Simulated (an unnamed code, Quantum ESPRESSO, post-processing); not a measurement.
# Band line-up of the BeTe/GaP(110) superlattice, 5 + 5 layers, a = 5.473 Å, part 6 of 7

How do the band edges meet in the BeTe/GaP(110) superlattice, 5 + 5 layers, a = 5.473 Å?

Quantum ESPRESSO 7.5; plane-wave DFT, LDA, GBRV ultrasoft pseudopotentials; cross-check by the unnamed code with PAW datasets.

So far. Step 3 (SCF with pw.x of bulk BeTe): The run needed 7 iterations to bring the estimated error under 1e-07 Ry. Step 11 (SCF with pw.x of the superlattice): The run needed 23 iterations to bring the estimated error under 1e-07 Ry; the largest force on any atom, held or free, is 3.17 eV/Å.

### 14. Projected density of states

projwfc.x splits the states by atom and orbital; the spilling says how much the atomic basis misses.

Contents of pdos.in:

```
&projwfc
  prefix = 'ab'
  outdir = './out'
  filpdos = 'pdos'
  Emin = 4.575
  Emax = 11.575
  DeltaE = 0.05
  ngauss = 0
  degauss = 0.006
/
```

Started as:

```bash
OMP_NUM_THREADS=1 mpirun -n 4 projwfc.x -in pdos.in > pdos.out
```

Numbers of over 12 decimals in the logs are rounded to 6 here.

The program printed:

```text
[banner, memory and clock lines left out]
Program PROJWFC v.7.5 starts

          URL

     ./out/ab.save/

     IMPORTANT: XC functional enforced from input :
     Exchange-correlation= PZ
                           (   1   1   0   0   0   0   0)
     Any further DFT definition will be discarded
     Please, verify this is what you really want

     Gaussian broadening (read from input): ngauss,degauss=   0    0.006000

     Calling projwave ....
     one sub-group per band group will be used

     linear algebra parallelized on   4 procs

  Problem Sizes
  natomwfc =          125
  nx       =           63
  nbnd     =          102
  nkstot   =           20
  npwx     =         2994
  nkb      =          315

     Atomic states used for projection
     (read from pseudopotential files):

     state #   1: atom   1 (Be ), wfc  1 (l=0 m= 1)
     state #   2: atom   1 (Be ), wfc  2 (l=0 m= 1)
     state #   3: atom   1 (Be ), wfc  3 (l=1 m= 1)
     state #   4: atom   1 (Be ), wfc  3 (l=1 m= 2)
     state #   5: atom   1 (Be ), wfc  3 (l=1 m= 3)
     state #   6: atom   2 (Te ), wfc  1 (l=0 m= 1)
     state #   7: atom   2 (Te ), wfc  2 (l=1 m= 1)
     state #   8: atom   2 (Te ), wfc  2 (l=1 m= 2)
     state #   9: atom   2 (Te ), wfc  2 (l=1 m= 3)
     state #  10: atom   3 (Be ), wfc  1 (l=0 m= 1)
     state #  11: atom   3 (Be ), wfc  2 (l=0 m= 1)
     state #  12: atom   3 (Be ), wfc  3 (l=1 m= 1)
     state #  13: atom   3 (Be ), wfc  3 (l=1 m= 2)
     state #  14: atom   3 (Be ), wfc  3 (l=1 m= 3)
     state #  15: atom   4 (Te ), wfc  1 (l=0 m= 1)
     state #  16: atom   4 (Te ), wfc  2 (l=1 m= 1)
     state #  17: atom   4 (Te ), wfc  2 (l=1 m= 2)
     state #  18: atom   4 (Te ), wfc  2 (l=1 m= 3)
     state #  19: atom   5 (Be ), wfc  1 (l=0 m= 1)
     state #  20: atom   5 (Be ), wfc  2 (l=0 m= 1)
     state #  21: atom   5 (Be ), wfc  3 (l=1 m= 1)
     state #  22: atom   5 (Be ), wfc  3 (l=1 m= 2)
     state #  23: atom   5 (Be ), wfc  3 (l=1 m= 3)
     state #  24: atom   6 (Te ), wfc  1 (l=0 m= 1)
     state #  25: atom   6 (Te ), wfc  2 (l=1 m= 1)
     state #  26: atom   6 (Te ), wfc  2 (l=1 m= 2)
     state #  27: atom   6 (Te ), wfc  2 (l=1 m= 3)
     state #  28: atom   7 (Be ), wfc  1 (l=0 m= 1)
     state #  29: atom   7 (Be ), wfc  2 (l=0 m= 1)
     state #  30: atom   7 (Be ), wfc  3 (l=1 m= 1)
     state #  31: atom   7 (Be ), wfc  3 (l=1 m= 2)
     state #  32: atom   7 (Be ), wfc  3 (l=1 m= 3)
     state #  33: atom   8 (Te ), wfc  1 (l=0 m= 1)
     state #  34: atom   8 (Te ), wfc  2 (l=1 m= 1)
     state #  35: atom   8 (Te ), wfc  2 (l=1 m= 2)
     state #  36: atom   8 (Te ), wfc  2 (l=1 m= 3)
     state #  37: atom   9 (Be ), wfc  1 (l=0 m= 1)
     state #  38: atom   9 (Be ), wfc  2 (l=0 m= 1)
     state #  39: atom   9 (Be ), wfc  3 (l=1 m= 1)
     state #  40: atom   9 (Be ), wfc  3 (l=1 m= 2)
     state #  41: atom   9 (Be ), wfc  3 (l=1 m= 3)
     state #  42: atom  10 (Te ), wfc  1 (l=0 m= 1)
     state #  43: atom  10 (Te ), wfc  2 (l=1 m= 1)
     state #  44: atom  10 (Te ), wfc  2 (l=1 m= 2)
     state #  45: atom  10 (Te ), wfc  2 (l=1 m= 3)
     state #  46: atom  11 (Ga ), wfc  1 (l=1 m= 1)
     state #  47: atom  11 (Ga ), wfc  1 (l=1 m= 2)
     state #  48: atom  11 (Ga ), wfc  1 (l=1 m= 3)
     state #  49: atom  11 (Ga ), wfc  2 (l=2 m= 1)
     state #  50: atom  11 (Ga ), wfc  2 (l=2 m= 2)
     state #  51: atom  11 (Ga ), wfc  2 (l=2 m= 3)
     state #  52: atom  11 (Ga ), wfc  2 (l=2 m= 4)
     state #  53: atom  11 (Ga ), wfc  2 (l=2 m= 5)
     state #  54: atom  11 (Ga ), wfc  3 (l=0 m= 1)
     state #  55: atom  11 (Ga ), wfc  4 (l=1 m= 1)
     state #  56: atom  11 (Ga ), wfc  4 (l=1 m= 2)
     state #  57: atom  11 (Ga ), wfc  4 (l=1 m= 3)
     state #  58: atom  12 (P  ), wfc  1 (l=0 m= 1)
     state #  59: atom  12 (P  ), wfc  2 (l=1 m= 1)
     state #  60: atom  12 (P  ), wfc  2 (l=1 m= 2)
     state #  61: atom  12 (P  ), wfc  2 (l=1 m= 3)
     state #  62: atom  13 (Ga ), wfc  1 (l=1 m= 1)
     state #  63: atom  13 (Ga ), wfc  1 (l=1 m= 2)
     state #  64: atom  13 (Ga ), wfc  1 (l=1 m= 3)
     state #  65: atom  13 (Ga ), wfc  2 (l=2 m= 1)
     state #  66: atom  13 (Ga ), wfc  2 (l=2 m= 2)
     state #  67: atom  13 (Ga ), wfc  2 (l=2 m= 3)
     state #  68: atom  13 (Ga ), wfc  2 (l=2 m= 4)
     state #  69: atom  13 (Ga ), wfc  2 (l=2 m= 5)
     state #  70: atom  13 (Ga ), wfc  3 (l=0 m= 1)
     state #  71: atom  13 (Ga ), wfc  4 (l=1 m= 1)
     state #  72: atom  13 (Ga ), wfc  4 (l=1 m= 2)
     state #  73: atom  13 (Ga ), wfc  4 (l=1 m= 3)
     state #  74: atom  14 (P  ), wfc  1 (l=0 m= 1)
     state #  75: atom  14 (P  ), wfc  2 (l=1 m= 1)
     state #  76: atom  14 (P  ), wfc  2 (l=1 m= 2)
     state #  77: atom  14 (P  ), wfc  2 (l=1 m= 3)
     state #  78: atom  15 (Ga ), wfc  1 (l=1 m= 1)
     state #  79: atom  15 (Ga ), wfc  1 (l=1 m= 2)
     state #  80: atom  15 (Ga ), wfc  1 (l=1 m= 3)
     state #  81: atom  15 (Ga ), wfc  2 (l=2 m= 1)
     state #  82: atom  15 (Ga ), wfc  2 (l=2 m= 2)
     state #  83: atom  15 (Ga ), wfc  2 (l=2 m= 3)
     state #  84: atom  15 (Ga ), wfc  2 (l=2 m= 4)
     state #  85: atom  15 (Ga ), wfc  2 (l=2 m= 5)
     state #  86: atom  15 (Ga ), wfc  3 (l=0 m= 1)
     state #  87: atom  15 (Ga ), wfc  4 (l=1 m= 1)
     state #  88: atom  15 (Ga ), wfc  4 (l=1 m= 2)
     state #  89: atom  15 (Ga ), wfc  4 (l=1 m= 3)
     state #  90: atom  16 (P  ), wfc  1 (l=0 m= 1)
     state #  91: atom  16 (P  ), wfc  2 (l=1 m= 1)
     state #  92: atom  16 (P  ), wfc  2 (l=1 m= 2)
     state #  93: atom  16 (P  ), wfc  2 (l=1 m= 3)
     state #  94: atom  17 (Ga ), wfc  1 (l=1 m= 1)
     state #  95: atom  17 (Ga ), wfc  1 (l=1 m= 2)
     state #  96: atom  17 (Ga ), wfc  1 (l=1 m= 3)
     state #  97: atom  17 (Ga ), wfc  2 (l=2 m= 1)
     state #  98: atom  17 (Ga ), wfc  2 (l=2 m= 2)
     state #  99: atom  17 (Ga ), wfc  2 (l=2 m= 3)
     state # 100: atom  17 (Ga ), wfc  2 (l=2 m= 4)
     state # 101: atom  17 (Ga ), wfc  2 (l=2 m= 5)
     state # 102: atom  17 (Ga ), wfc  3 (l=0 m= 1)
     state # 103: atom  17 (Ga ), wfc  4 (l=1 m= 1)
     state # 104: atom  17 (Ga ), wfc  4 (l=1 m= 2)
     state # 105: atom  17 (Ga ), wfc  4 (l=1 m= 3)
     state # 106: atom  18 (P  ), wfc  1 (l=0 m= 1)
     state # 107: atom  18 (P  ), wfc  2 (l=1 m= 1)
     state # 108: atom  18 (P  ), wfc  2 (l=1 m= 2)
     state # 109: atom  18 (P  ), wfc  2 (l=1 m= 3)
     state # 110: atom  19 (Ga ), wfc  1 (l=1 m= 1)
     state # 111: atom  19 (Ga ), wfc  1 (l=1 m= 2)
     state # 112: atom  19 (Ga ), wfc  1 (l=1 m= 3)
     state # 113: atom  19 (Ga ), wfc  2 (l=2 m= 1)
     state # 114: atom  19 (Ga ), wfc  2 (l=2 m= 2)
     state # 115: atom  19 (Ga ), wfc  2 (l=2 m= 3)
     state # 116: atom  19 (Ga ), wfc  2 (l=2 m= 4)
     state # 117: atom  19 (Ga ), wfc  2 (l=2 m= 5)
     state # 118: atom  19 (Ga ), wfc  3 (l=0 m= 1)
     state # 119: atom  19 (Ga ), wfc  4 (l=1 m= 1)
     state # 120: atom  19 (Ga ), wfc  4 (l=1 m= 2)
     state # 121: atom  19 (Ga ), wfc  4 (l=1 m= 3)
     state # 122: atom  20 (P  ), wfc  1 (l=0 m= 1)
     state # 123: atom  20 (P  ), wfc  2 (l=1 m= 1)
     state # 124: atom  20 (P  ), wfc  2 (l=1 m= 2)
     state # 125: atom  20 (P  ), wfc  2 (l=1 m= 3)

[... projections of each state ...]
Lowdin Charges:

     Atom #   1: total charge =   4.5365, s =  2.6971,
     Atom #   1: total charge =   4.5365, p =  1.8394, pz=  0.6287, px=  0.6130, py=  0.5978,
     Atom #   1: total charge =   4.5365, d =  0.0000, dz2=  0.0000, dxz=  0.0000, dyz=  0.0000, dx2-y2=  0.0000, dxy=  0.0000,
     Atom #   2: total charge =   5.3673, s =  1.4094,
     Atom #   2: total charge =   5.3673, p =  3.9579, pz=  1.2813, px=  1.3184, py=  1.3582,
     Atom #   2: total charge =   5.3673, d =  0.0000, dz2=  0.0000, dxz=  0.0000, dyz=  0.0000, dx2-y2=  0.0000, dxy=  0.0000,
     Atom #   3: total charge =   4.5979, s =  2.6985,
     Atom #   3: total charge =   4.5979, p =  1.8994, pz=  0.6352, px=  0.6294, py=  0.6348,
     Atom #   3: total charge =   4.5979, d =  0.0000, dz2=  0.0000, dxz=  0.0000, dyz=  0.0000, dx2-y2=  0.0000, dxy=  0.0000,
     Atom #   4: total charge =   5.3771, s =  1.3933,
     Atom #   4: total charge =   5.3771, p =  3.9838, pz=  1.3315, px=  1.3266, py=  1.3257,
     Atom #   4: total charge =   5.3771, d =  0.0000, dz2=  0.0000, dxz=  0.0000, dyz=  0.0000, dx2-y2=  0.0000, dxy=  0.0000,
     Atom #   5: total charge =   4.6018, s =  2.6983,
     Atom #   5: total charge =   4.6018, p =  1.9036, pz=  0.6387, px=  0.6338, py=  0.6311,
     Atom #   5: total charge =   4.6018, d =  0.0000, dz2=  0.0000, dxz=  0.0000, dyz=  0.0000, dx2-y2=  0.0000, dxy=  0.0000,
     Atom #   6: total charge =   5.3781, s =  1.3935,
     Atom #   6: total charge =   5.3781, p =  3.9846, pz=  1.3279, px=  1.3274, py=  1.3294,
     Atom #   6: total charge =   5.3781, d =  0.0000, dz2=  0.0000, dxz=  0.0000, dyz=  0.0000, dx2-y2=  0.0000, dxy=  0.0000,
     Atom #   7: total charge =   4.5979, s =  2.6985,
     Atom #   7: total charge =   4.5979, p =  1.8994, pz=  0.6352, px=  0.6294, py=  0.6348,
     Atom #   7: total charge =   4.5979, d =  0.0000, dz2=  0.0000, dxz=  0.0000, dyz=  0.0000, dx2-y2=  0.0000, dxy=  0.0000,
     Atom #   8: total charge =   5.3772, s =  1.3933,
     Atom #   8: total charge =   5.3772, p =  3.9839, pz=  1.3315, px=  1.3266, py=  1.3257,
     Atom #   8: total charge =   5.3772, d =  0.0000, dz2=  0.0000, dxz=  0.0000, dyz=  0.0000, dx2-y2=  0.0000, dxy=  0.0000,
     Atom #   9: total charge =   4.5365, s =  2.6971,
     Atom #   9: total charge =   4.5365, p =  1.8394, pz=  0.6287, px=  0.6130, py=  0.5978,
     Atom #   9: total charge =   4.5365, d =  0.0000, dz2=  0.0000, dxz=  0.0000, dyz=  0.0000, dx2-y2=  0.0000, dxy=  0.0000,
     Atom #  10: total charge =   5.3674, s =  1.4094,
     Atom #  10: total charge =   5.3674, p =  3.9579, pz=  1.2813, px=  1.3184, py=  1.3582,
     Atom #  10: total charge =   5.3674, d =  0.0000, dz2=  0.0000, dxz=  0.0000, dyz=  0.0000, dx2-y2=  0.0000, dxy=  0.0000,
     Atom #  11: total charge =  19.0048, s =  1.0295,
     Atom #  11: total charge =  19.0048, p =  7.9878, pz=  2.6511, px=  2.6566, py=  2.6802,
     Atom #  11: total charge =  19.0048, d =  9.9875, dz2=  1.9970, dxz=  1.9970, dyz=  1.9985, dx2-y2=  1.9982, dxy=  1.9967,
     Atom #  12: total charge =   5.0287, s =  1.4066,
     Atom #  12: total charge =   5.0287, p =  3.6221, pz=  1.2562, px=  1.2040, py=  1.1619,
     Atom #  12: total charge =   5.0287, d =  0.0000, dz2=  0.0000, dxz=  0.0000, dyz=  0.0000, dx2-y2=  0.0000, dxy=  0.0000,
     Atom #  13: total charge =  18.9311, s =  1.0323,
     Atom #  13: total charge =  18.9311, p =  7.9107, pz=  2.6379, px=  2.6376, py=  2.6353,
     Atom #  13: total charge =  18.9311, d =  9.9881, dz2=  1.9974, dxz=  1.9970, dyz=  1.9985, dx2-y2=  1.9981, dxy=  1.9970,
     Atom #  14: total charge =   5.0336, s =  1.4272,
     Atom #  14: total charge =   5.0336, p =  3.6063, pz=  1.2040, px=  1.1995, py=  1.2029,
     Atom #  14: total charge =   5.0336, d =  0.0000, dz2=  0.0000, dxz=  0.0000, dyz=  0.0000, dx2-y2=  0.0000, dxy=  0.0000,
     Atom #  15: total charge =  18.9256, s =  1.0326,
     Atom #  15: total charge =  18.9256, p =  7.9050, pz=  2.6349, px=  2.6313, py=  2.6387,
     Atom #  15: total charge =  18.9256, d =  9.9881, dz2=  1.9974, dxz=  1.9970, dyz=  1.9986, dx2-y2=  1.9982, dxy=  1.9970,
     Atom #  16: total charge =   5.0363, s =  1.4278,
     Atom #  16: total charge =   5.0363, p =  3.6084, pz=  1.2091, px=  1.2003, py=  1.1991,
     Atom #  16: total charge =   5.0363, d =  0.0000, dz2=  0.0000, dxz=  0.0000, dyz=  0.0000, dx2-y2=  0.0000, dxy=  0.0000,
     Atom #  17: total charge =  18.9311, s =  1.0323,
     Atom #  17: total charge =  18.9311, p =  7.9107, pz=  2.6379, px=  2.6376, py=  2.6353,
     Atom #  17: total charge =  18.9311, d =  9.9881, dz2=  1.9974, dxz=  1.9970, dyz=  1.9985, dx2-y2=  1.9981, dxy=  1.9970,
     Atom #  18: total charge =   5.0336, s =  1.4272,
     Atom #  18: total charge =   5.0336, p =  3.6064, pz=  1.2040, px=  1.1995, py=  1.2029,
     Atom #  18: total charge =   5.0336, d =  0.0000, dz2=  0.0000, dxz=  0.0000, dyz=  0.0000, dx2-y2=  0.0000, dxy=  0.0000,
     Atom #  19: total charge =  19.0048, s =  1.0295,
     Atom #  19: total charge =  19.0048, p =  7.9878, pz=  2.6511, px=  2.6566, py=  2.6802,
     Atom #  19: total charge =  19.0048, d =  9.9875, dz2=  1.9970, dxz=  1.9970, dyz=  1.9985, dx2-y2=  1.9982, dxy=  1.9967,
     Atom #  20: total charge =   5.0287, s =  1.4066,
     Atom #  20: total charge =   5.0287, p =  3.6221, pz=  1.2562, px=  1.2040, py=  1.1619,
     Atom #  20: total charge =   5.0287, d =  0.0000, dz2=  0.0000, dxz=  0.0000, dyz=  0.0000, dx2-y2=  0.0000, dxy=  0.0000,
     Spilling Parameter:   0.0018
```

Read from the output:

| Property | Result |
| --- | --- |
| spilling of the projection | 0.0018 |

The density of states has structure finer than the step of the table below, so its rows give means over 0.25 eV, whole bins alone (the curve runs from -3.00 to 2.55 eV). Peaks (eV: height): -2.950: 18.5, -2.600: 15.5, -1.750: 12.4, 1.950: 14.1, 2.150: 13.8.

Gaussian width 0.006 Ry; cut where the computed bands begin to run out. The density of states by energy, zero at the Fermi level; means over each step:

```csv
energy (eV),density of states (states/eV a cell)
-2.75,12.0
-2.50,14.3
-2.25,10.3
-2.00,8.74
-1.75,10.1
-1.50,6.79
-1.25,3.41
-1.00,3.01
-0.75,1.03
-0.50,0.110
-0.25,0
0.00,0
0.25,0
0.50,0.0215
0.75,1.15
1.00,2.33
1.25,5.11
1.50,7.68
1.75,9.71
2.00,12.6
2.25,13.2
```

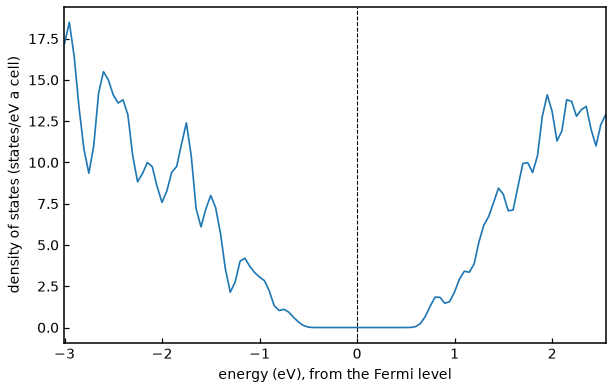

Density of states against energy.

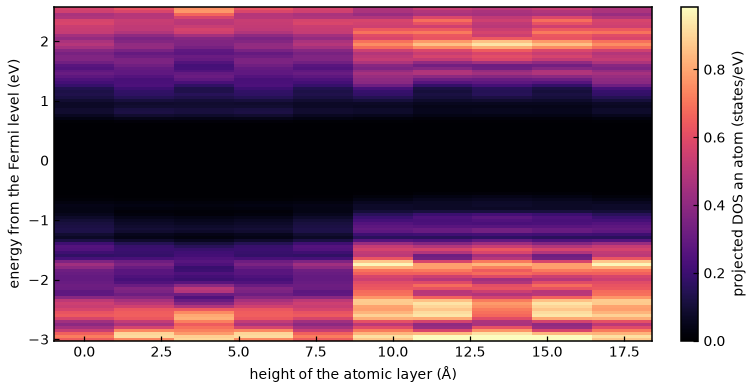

Projected DOS an atom over height of the atomic layer and energy from the Fermi level. Columns are the atomic layers from the bottom up.

Löwdin valence electrons by atom:

```csv
atom,Löwdin valence electrons (e)
Be1,4.5
Te2,5.4
Be3,4.6
Te4,5.4
Be5,4.6
Te6,5.4
Be7,4.6
Te8,5.4
Be9,4.5
Te10,5.4
Ga11,19.0
P12,5.0
Ga13,18.9
P14,5.0
Ga15,18.9
P16,5.0
Ga17,18.9
P18,5.0
Ga19,19.0
P20,5.0
```

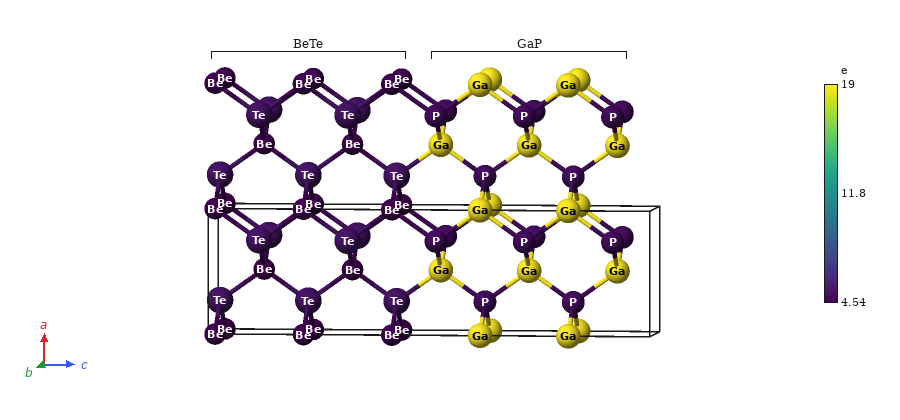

Atoms coloured by Löwdin valence electrons. 2×1×1 cells are drawn. Some periodic images of atoms are drawn too.

The atomic orbitals miss 0.2 % of the occupied states; for empty states the projections can miss much more.

### 15. The line-up

Each edge is taken over its own crystal's mean potential and then placed on the mean potential of those layers in the superlattice:

```csv
crystal,valence top − mean (eV),conduction bottom − mean (eV),mean in the superlattice (eV)
BeTe,-5.291,-3.671,11.784
GaP,4.363,5.822,2.664
```

Valence offset = (4.363 + 2.664) − (-5.291 + 11.784) = 0.534 eV; conduction offset = 0.372 eV.

### 16. Cross-check with the unnamed code of bulk BeTe

A second code with its own PAW datasets, on the same atoms.

Level of this step: plane-wave DFT, LDA, unnamed-code PAW (unnamed code).

Contents of input.yaml:

```yaml
crystal:
  lattice:
    - [5.473, 0.0, 0.0]
    - [0.0, 3.8699954134, 0.0]
    - [0.0, 0.0, 3.8699954134]
  atoms:
    - { symbol: Be, position: [0.0, 0.0, 0.0] }
    - { symbol: Te, position: [0.25, 0.5, 0.0] }
    - { symbol: Be, position: [0.5, 0.5, 0.5] }
    - { symbol: Te, position: [0.75, 0.0, 0.5] }
kpoints:
  mp_grid: { grid: [6, 8, 8] }
hamiltonian:
  xc: lda
scf:
  occupations: { method: fermi_dirac, width: 0.02 }
  convergence: { dr2_threshold: 1.0e-08 }
output:
  eigenvalues: true
checkpoint:
  write: az.a.run
  compress: false
  write_wavefunctions: false
```

Started as:

```bash
dft run input.yaml --threads 4 --pin off --max-ram 8192MiB --backend cpu --events-out ev --progress --plain --runs-dir out
```

The program printed:

```text
[...]
Crystal: 4 atoms, lattice volume = 81.968 Å³
Basis set: ecut = 420 eV, 1611 PW (Γ)
Bands: 22, of which v1, the nominal top of the filled ones, is band 18 counted from 1 (17 counted from 0)
Symmetry: 16 space group operations
[...]
k-points: 60 of 384 (time reversal used)
[...]
SCF iter   1: F=—  HF=-13832.274898 eV  |F-HF|=—  |Δ(HF+E_count)|=         —  Δρ=4.95e-3  dr2=1.49e-2  ethr=1.77e-3  ⟨swp⟩=7.1  Hψ=7149  notcnv=0
[...]
SCF iter   7: F=-13832.269324 eV  HF=-13832.269324 eV  |F-HF|=1.72e-9  |Δ(HF+E_count)|=   3.37e-9  Δρ=1.32e-6  dr2=1.85e-9  ethr=2.78e-11  ⟨swp⟩=3.5  Hψ=3548  notcnv=0
SCF 1 converged in 7 iterations: F = -13832.269324 eV  dr2 = 1.85e-9
[...]
SCF converged after 7 iterations
Free energy (F): -13832.269324 eV
[...]
Internal energy: -13832.269324 eV  (E = F + TS)
E sigma→0 (E₀):  -13832.269324 eV
Fermi energy:    9.186315 eV
[...]
--- Band table (eV; the first three rows and the last of 60) ---
  k-point 0: bands = [... 14 lower, 5.3787, 8.3465, 8.3465, 8.3465, 10.0253, 10.9135, 11.8925, 11.8925]
  k-point 1: bands = [... 14 lower, 5.4959, 7.4222, 7.8855, 8.2793, 10.4198, 11.6150, 12.0140, 12.0653]
  k-point 2: bands = [... 14 lower, 5.8353, 5.8751, 6.8894, 8.0407, 10.8782, 12.3838, 12.3891, 12.9409]
  k-point 59: bands = [... 14 lower, 4.1730, 4.1730, 4.7078, 4.7078, 13.6175, 13.6175, 13.8044, 13.8044]
```

It took 2.4 s on 4 threads; peak memory 0.38 GiB; 8.8 s of CPU time.

This step gave:

| Item | Value |
| --- | --- |
| free energy | -13832.2693 eV |
| Fermi energy | 9.186 eV |
| gap by band count | 1.679 eV |
| symmetry operations | 16 |

### 17. The same in the unnamed code of bulk GaP

input.yaml, the sections that differ from step 16:

```yaml
crystal:
  lattice:
    - [5.473, 0.0, 0.0]
    - [0.0, 3.8699954134, 0.0]
    - [0.0, 0.0, 3.8699954134]
  atoms:
    - { symbol: Ga, position: [0.0, 0.0, 0.0] }
    - { symbol: P, position: [0.25, 0.5, 0.0] }
    - { symbol: Ga, position: [0.5, 0.5, 0.5] }
    - { symbol: P, position: [0.75, 0.0, 0.5] }
checkpoint:
  write: az.b.run
  compress: false
  write_wavefunctions: false
# kpoints, hamiltonian, scf, output: as in step 16
```

The program printed:

```text
[...]
Crystal: 4 atoms, lattice volume = 81.968 Å³
Basis set: ecut = 420 eV, 1611 PW (Γ)
Bands: 22, of which v1, the nominal top of the filled ones, is band 18 counted from 1 (17 counted from 0)
Symmetry: 16 space group operations
[...]
k-points: 60 of 384 (time reversal used)
[...]
SCF iter   1: F=—  HF=-8867.505792 eV  |F-HF|=—  |Δ(HF+E_count)|=         —  Δρ=6.55e-3  dr2=3.60e-2  ethr=1.77e-3  ⟨swp⟩=6.8  Hψ=6745  notcnv=0
[...]
SCF iter   8: F=-8867.491647 eV  HF=-8867.491647 eV  |F-HF|=1.62e-10  |Δ(HF+E_count)|=  8.29e-10  Δρ=7.10e-7  dr2=3.37e-10  ethr=1.41e-11  ⟨swp⟩=1.0  Hψ=3978  notcnv=0
SCF 1 converged in 8 iterations: F = -8867.491647 eV  dr2 = 3.37e-10
[...]
SCF converged after 8 iterations
Free energy (F): -8867.491647 eV
[...]
Internal energy: -8867.491647 eV  (E = F + TS)
E sigma→0 (E₀):  -8867.491647 eV
Fermi energy:    7.408497 eV
[...]
--- Band table (eV; the first three rows and the last of 60) ---
  k-point 0: bands = [... 14 lower, 4.0193, 6.6845, 6.6848, 6.6848, 8.1924, 8.2071, 8.3741, 10.4747]
  k-point 1: bands = [... 14 lower, 4.1289, 5.5007, 6.2905, 6.6245, 8.3981, 8.9467, 9.3066, 10.5175]
  k-point 2: bands = [... 14 lower, 3.8623, 4.4446, 5.3342, 6.4162, 8.7364, 9.4984, 10.8434, 10.9732]
  k-point 59: bands = [... 14 lower, 3.1222, 3.1222, 3.2707, 3.2707, 11.2700, 11.2700, 11.3929, 11.3929]
```

The job ended after 3 s (4 threads; peak memory 0.38 GiB).

This step gave:

| Item | Value |
| --- | --- |
| free energy | -8867.4916 eV |
| Fermi energy | 7.408 eV |
| gap by band count | 1.461 eV |

### 18. Offsets by the unnamed code's align-bands

Level of this step: band offsets by dft align-bands; plane-wave DFT, LDA, unnamed-code PAW (unnamed code).

Contents of align.yaml:

```yaml
offset:
  left:
    bulk: { run: az.a.run }
    window: [1.934997706717, 5.804993120151]
    period: 3.869995413434
  right:
    bulk: { run: az.b.run }
    window: [11.6099862403, 15.47998165374]
    period: 3.869995413434
  interface: { run: relax.run, axis: 3 }
```

Started as:

```bash
dft align-bands align.yaml -- --threads 4 --pin off
```

The program printed:

```text
valence offset +0.520 eV, conduction offset +0.300 eV (right less left)
  left: levels by lda on the potential of lda; from 1.93 to 5.80 Å its average varies by 0.0074 eV and climbs by -0.0000; the bulk's density to 0.00 %
  right: levels by lda on the potential of lda; from 11.61 to 15.48 Å its average varies by 0.0107 eV and climbs by +0.0000; the bulk's density to 0.00 %
  line-up -1.3598 eV
```

Run time: 18 s. Hardware: 4 threads.

This step gave:

* valence offset: 0.5200 eV
* conduction offset: 0.3003 eV
* step of the mean potential: -1.360 eV
* first crystal's valence top on the superlattice's zero: 7.262 eV
* first crystal's conduction bottom on that zero: 8.940 eV
* second crystal's valence top on the superlattice's zero: 7.782 eV
* second crystal's conduction bottom on that zero: 9.241 eV

The step of the mean potential differs from pw.x's, since each set of potentials has its own local parts; only the offsets compare.

### 19. All levels side by side

All levels:

```csv
level,valence offset (eV),conduction offset (eV),CPU time (s)
QE LDA GBRV ultrasoft,0.5335,0.372,-
unnamed-code LDA PAW,0.52,0.3003,169
```

The times are CPU seconds on a shared host, for the superlattice and both crystals; the unnamed code's time holds its run of the superlattice.

[end of part 6 of 7]

[Logs are printed without paths, hosts, clocks, repeated set-up lines and the standing remarks that a program may print on its own settings, such as how far it seeks lower states.]

[Hosts, paths, dates, database ids (printed as entryN), source tags and the programs' standing remarks are cut or masked in the printed files.]

[Maps of the electrostatic potential energy from the unnamed code leave out the sawtooth potential of an applied field or a dipole correction, so their vacuum need not be flat; planar profiles and work functions include it.]
